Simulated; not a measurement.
# Charge state −1 of Sn_Ga in GaN (F-43m), part 2 of 2

Wanted: the geometry of Sn_Ga at charge −1 in GaN (F-43m), and the states that it brings. We take a cell of 54 host atoms with 1 Ga taken out and 1 Sn put in.

Plane-wave PAW DFT, r2SCAN; relaxation and single points of a defect supercell at fixed charge in a uniform background.

So far: Starting point; Relaxation, r2SCAN.

### 3. Single point on the relaxed structure

Level of this step: plane-wave PAW DFT, r2SCAN; single point of a charged defect supercell on the structure relaxed with r2SCAN; PAW set soft_1.

This run also reports how far each state near the gap is spread.

qm1.point/input.yaml reads:

```yaml
crystal:
  checkpoint: "../qm1.relax.run"
  host: checkpoint
total_charge: -1
basis:
  ecutwfc: 500
  xc_grid: 2
hamiltonian:
  xc: r2scan
  pseudopotentials: { kind: paw, paw: { folder: soft_1 } }
kpoints:
  mp_grid: { grid: [2, 2, 2], shift: [0.5, 0.5, 0.5] }
scf:
  occupations: { method: fixed }
  max_iter: 60
output:
  forces: true
  eigenvalues: true
  charged_corrections:
    epsilon: 6.0
    static_epsilon: 10.56
    defect_position: [0.333333, 0.666667, 0.666667]
  eigenstates: { localisation: true }
  populations: true
  band_densities: [{ bands: [v1, v1] }, { bands: [c1, c1] }]
  write_density: true
  write_potential: true
  volumetric_format: npy
  elf: true
checkpoint:
  read: "../qm1.relax.run"
  write: "../qm1.point.run"
  compress: false
  write_wavefunctions: false
  write_every: 100000
```

The run is started by

```sh
$ dft run input.yaml --threads 4 --pin off --max-ram 7536MiB --backend cpu --events-out ev --progress --plain --runs-dir out
```

Numbers of over 12 decimals in the logs are rounded to 6 here.

The log of the run:

```text
[...]
Warning: the atoms were moved onto the symmetric positions of the space group found under crystal.symmetry.tolerance 1.0e-5 (fractional; [...]
Warning: checkpoint.read: the run can stay near the saved state's solution: 48 site(s) moved relative to the saved geometry (max |Δs| = 7.296e-6 fractional); [...]
crystal.checkpoint: the structure is that of <dir>, a `relax` run, at its step 6: its result, under r2scan at a charge of -1 e; 54 atoms read, 0 with a starting moment; crystal.structure_sha256 for this input is
[...]
Crystal: 54 atoms, lattice volume = 614.353 Å³
Basis set: ecut = 500 eV, 15593 PW (Γ), exchange–correlation on 144×144×144 points (8 copies of the dense FFT grid, shifted against one another)
Bands: 298, of which v1, the nominal top of the filled ones, is band 244 counted from 1 (243 counted from 0)
Symmetry: 1 space group operations
k-points: 4 of 8 (time reversal used)
[...]
SCF iter   3: F=-114993.923711 eV  HF=-114993.923711 eV  |F-HF|=8.80e-9  |Δ(HF+E_count)|=   2.36e-9  Δρ=1.43e-6  dr2=1.48e-8  dr2_τ=1.76e-9  ethr=1.47e-11  ⟨swp⟩=6.0  Hψ=7189  notcnv=0
SCF 1 converged in 3 iterations: F = -114993.923711 eV  dr2 = 1.48e-8
[...]
SCF converged after 3 iterations
Free energy (F): -114993.923711 eV
[...]
Internal energy: -114993.923711 eV  (E = F + TS)
E sigma→0 (E₀):  -114993.923711 eV
Fermi energy:    13.222406 eV
[...]
--- Forces (eV/Å), atoms counted from 1 ---
  atom   1  Ga     0.00027741     0.00093007     0.00092412
  atom   2  N      0.00019537     0.00008192     0.00000233
  [... 14 atoms left out ...]
  atom  17  Ga     0.00199631    -0.00102493    -0.00104355
  atom  18  N     -0.00248080    -0.00016733    -0.00021703
  [... 6 atoms left out ...]
  atom  25  Ga     0.00090648    -0.00113895    -0.00117207
  [... 3 atoms left out ...]
  atom  29  Ga    -0.00103073     0.00200230    -0.00100388
  atom  30  N     -0.00019515    -0.00245156    -0.00019892
  [... 2 atoms left out ...]
  atom  33  Ga    -0.00101912    -0.00099307     0.00200668
  atom  34  N     -0.00020877    -0.00016569    -0.00249187
  atom  35  Sn    -0.00435645    -0.00437297    -0.00435980
  atom  36  N      0.00103715     0.00108524     0.00102830
  [... 10 atoms left out ...]
  atom  47  Ga    -0.00116671    -0.00114584     0.00090241
  [... 7 atoms left out ...]
  max |Σ_I F_I| component: 2.06e-3 eV/Å
--- Charged-cell corrections in eV (Makov–Payne, q = -1.000 e, ε = 6.000 of the electrons, 10.560 with the ions) ---
[...]
E_corr1          = +0.407697  (monopole, q²α_M/2εL)
  F Makov-Payne    = n/a  (the rows are of the electrons' constant alone; dft place-levels tells what screens the charge)
[...]
--- Band table (eV) ---
[...]
[... further k-points left out ...]
--- Löwdin populations: 54 sites ---
  site symbol       q [e]
     0     Ga     12.1882
     1      N      5.8190
  [... 14 atoms left out ...]
    16     Ga     12.2092
    17      N      5.8667
  [... 6 atoms left out ...]
    24     Ga     12.2092
  [... 3 atoms left out ...]
    28     Ga     12.2092
    29      N      5.8667
  [... 2 atoms left out ...]
    32     Ga     12.2092
    33      N      5.8667
    34     Sn     12.6492
    35      N      5.8655
  [... 10 atoms left out ...]
    46     Ga     12.2092
  [... 7 atoms left out ...]
  spilling = 0.001776 (of n_electrons = 488.000000)
--- Band densities, each state counted as filled ---
  window                                       electrons  max residual (eV)  cut levels
  bands: [v1, v1]                               2.000000             2.8e-9           0
  bands: [c1, c1]                               2.000000             8.0e-5           0
```

The job ended after 92 s (4 threads of Arm Neoverse V2, shared host; peak memory 4.3 GiB).

In the SCF lines HF is the Harris–Foulkes energy and dr2 the Hartree energy of the density residual, in eV; the loop may stop once dr2 is under the threshold and the program's other checks hold. Hψ counts applications of the Hamiltonian.

From eigenstates.tsv, first k-point; energies on the run's zero. The participation number counts the atoms that a state is spread over, of 54; bands count from 0.

```
spin  band  energy (eV)  occupation  participation  largest share on  share
both   238        8.888        2.00           31.3                N6   0.05
both   239        9.134        2.00           36.9               N42   0.04
both   240        9.134        2.00           36.9               N20   0.04
both   241        9.598        2.00           35.7               N44   0.04
both   242        9.598        2.00           35.7               N40   0.04
both   243       12.319        2.00           45.3              Sn35   0.06
both   244       13.716        0.00           19.1              Sn35   0.16
both   245       14.061        0.00           42.5              Sn35   0.07
both   246       14.160        0.00           43.2              Sn35   0.07
both   247       14.160        0.00           43.2              Sn35   0.07
both   248       14.466        0.00           50.6              Sn35   0.04
```

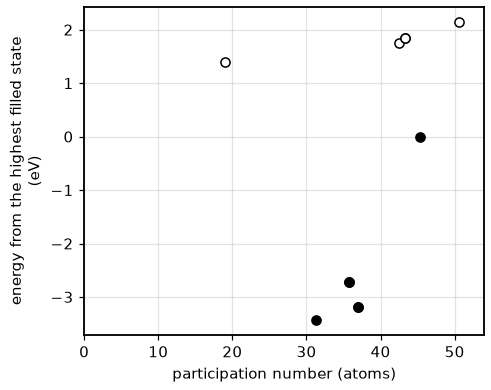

States next to the filling edge at the first k-point: energy against spread. Filled marks are occupied, open marks empty.

Under r2SCAN at the first k-point of a 2×2×2 shifted mesh, the highest filled state is spread over 45 of 54 atoms, and the lowest empty one, 1.40 eV above it, is spread over 19 of 54 atoms.

Löwdin populations of the atoms near the centre, and their excess over far atoms of the same element, which can also hold differences between inequivalent host sites (the log counts sites from 0):

```
atom  distance from the centre (Å)  electrons  excess
Sn35                          0.00     12.649       -
 N30                          2.09      5.867   0.047
 N18                          2.09      5.867   0.047
 N34                          2.10      5.867   0.047
 N36                          2.10      5.865   0.046
Ga29                          3.21     12.209   0.020
Ga17                          3.21     12.209   0.020
Ga25                          3.21     12.209   0.020
```

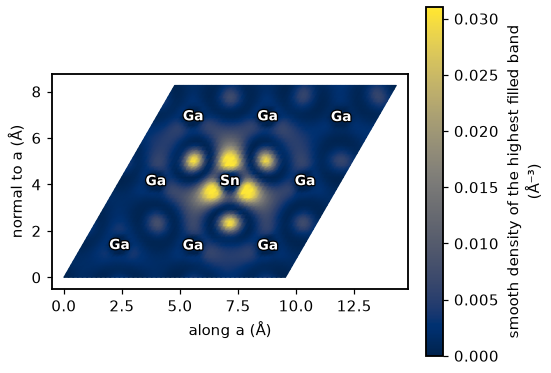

Smooth density of the highest filled band in the ac plane at fractional y = 0.667, through the centre, with atoms of Ga and Sn within 0.45 Å of it.

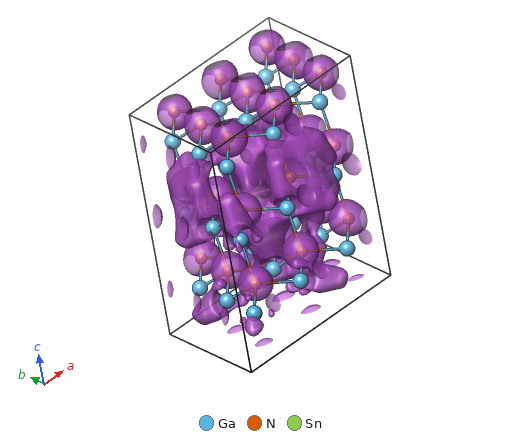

Surface of smooth density of the highest filled band = 0.0032 Å⁻³, which holds about 70 % of the integral of its size.

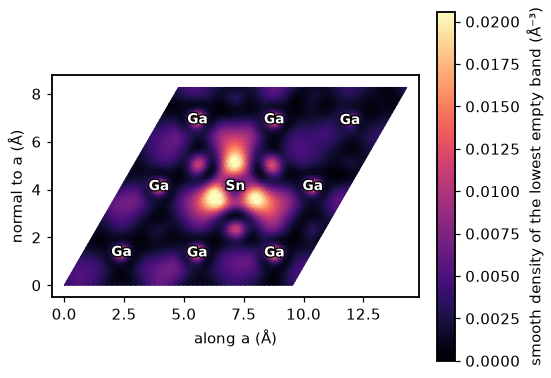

Smooth density of the lowest empty band in the ac plane at fractional y = 0.667, through the centre, with atoms of Ga and Sn within 0.45 Å of it.

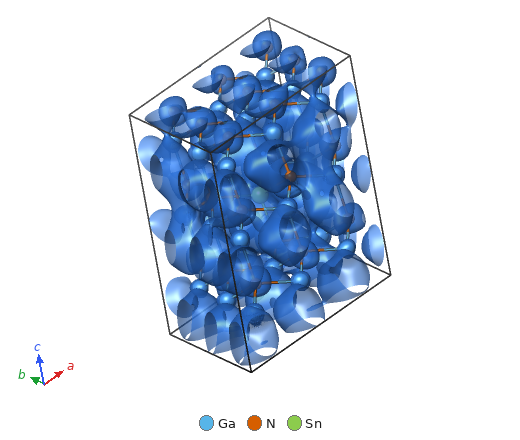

Surface of smooth density of the lowest empty band = 0.0031 Å⁻³, which holds about 70 % of the integral of its size.

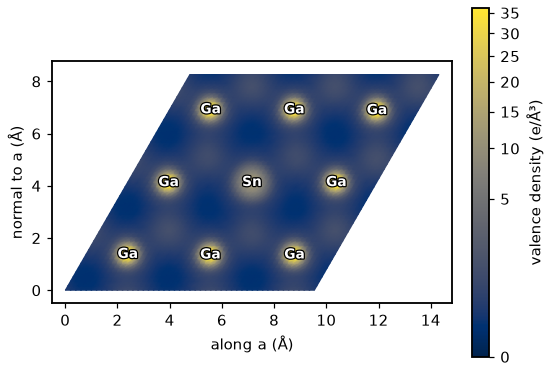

Valence density in the ac plane at fractional y = 0.667, through the centre, with atoms of Ga and Sn within 0.45 Å of it. It is the smooth field of the valence electrons, not physical close to the nuclei. The colour scale is stretched toward low values.

### 4. Outcome

```
charge                                                                 : −1
total moment                                                           : none, the run has no spin polarisation
energy gained in the first finished relaxation of this state as set up : 2.31 eV, from the randomly displaced start
largest displacement from the ideal sites                              : 0.15 Å
neighbours of Sn35                                                     : N 2.09, N 2.09, N 2.09, N 2.10, Ga 3.21, Ga 3.21, Ga 3.21, Ga 3.21, Ga 3.21, Ga 3.21, Ga 3.21, Ga 3.21, Ga 3.21, Ga 3.21 Å
move of Sn35 off its site                                              : 0.00 Å
highest filled state at the first k-point                              : spread over 45 of 54 atoms
lowest empty state at the first k-point                                : 1.40 eV above it, spread over 19 of 54 atoms
```

What this shows: At charge −1 the cell relaxes by 2.31 eV from its start (a figure that depends in part on that start) in its first finished relaxation; after the last one (r2SCAN) atoms stand up to 0.15 Å from the ideal sites; at the first k-point the highest filled state is spread over 45 of 54 atoms and the lowest empty one lies 1.40 eV above it. The energy fell by 2.311 eV from the randomly displaced start; against the sites as typed, N36 ends farthest off, by 0.15 Å, once the mean shift is taken out. Keep in mind: r2SCAN makes the gap too small and tends to spread out bound carriers; spin–orbit coupling, which can matter with heavy atoms, is left out.

[Logs are printed without paths, hosts, clocks, repeated set-up lines and the standing remarks that a program may print on its own settings, such as how far it seeks lower states.]

[Hosts, paths, dates, database ids (printed as entryN), source tags and the programs' standing remarks are cut or masked in the printed files.]

[A defect's name tells the site on which it was built; relaxed atoms can leave that site.]

[For some hosts the program warned that the k-mesh of the response run may be too coarse for force constants and the static dielectric constant; such warnings are not shown here.]
